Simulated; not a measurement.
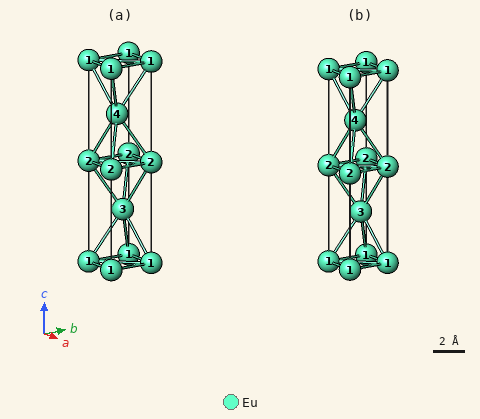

The structure of a crystal of Eu (built on the dhcp type) (coarse preliminary run) before (left) and after (right) a relaxation, at one scale.

A ball-and-stick model of the cell of the calculation, seen slightly off an axis.

These are results of an electronic-structure code, DFT PBE, scalar-relativistic, plane waves, PAW, not measurements. Settings: plane-wave cutoff 600 eV; k-point mesh 6 × 6 × 2; occupations gaussian; smearing width 0.05 eV; collinear spin; cell and atoms relaxed; force threshold 0.03 eV/Å; at most 60 steps.

Describe what moved and what it gained.

Answer. Over 2 accepted moves (3 points after the start) the energy falls by 39.5 meV per atom. All forces vanish by symmetry, so only the cell relaxes. Pressure: −1.66 GPa at the start and 0.16 GPa at the end. At 1 point the geometry stayed and the basis and grid were re-selected for the new cell (energy shift of 0.1 meV per atom at most each time). No atom moves by more than 0.005 Å relative to the cell. The volume changes by −15.5 %, with a = b 4.128 → 3.882 Å (−5.9 %), c 13.280 → 12.685 Å (−4.5 %). Some distances before and after: Eu1–Eu1 4.128 → 3.882 Å, Eu1–Eu3 4.087 → 3.883 Å. The space group stays P6_3/mmc (No. 194).

Limits of the set-up: 4f states are treated without a Hubbard U.

The PBE cell relaxation behind this (4 atoms in its input) took 44 s of wall time on 4 threads (processor not recorded). The program was a development build.
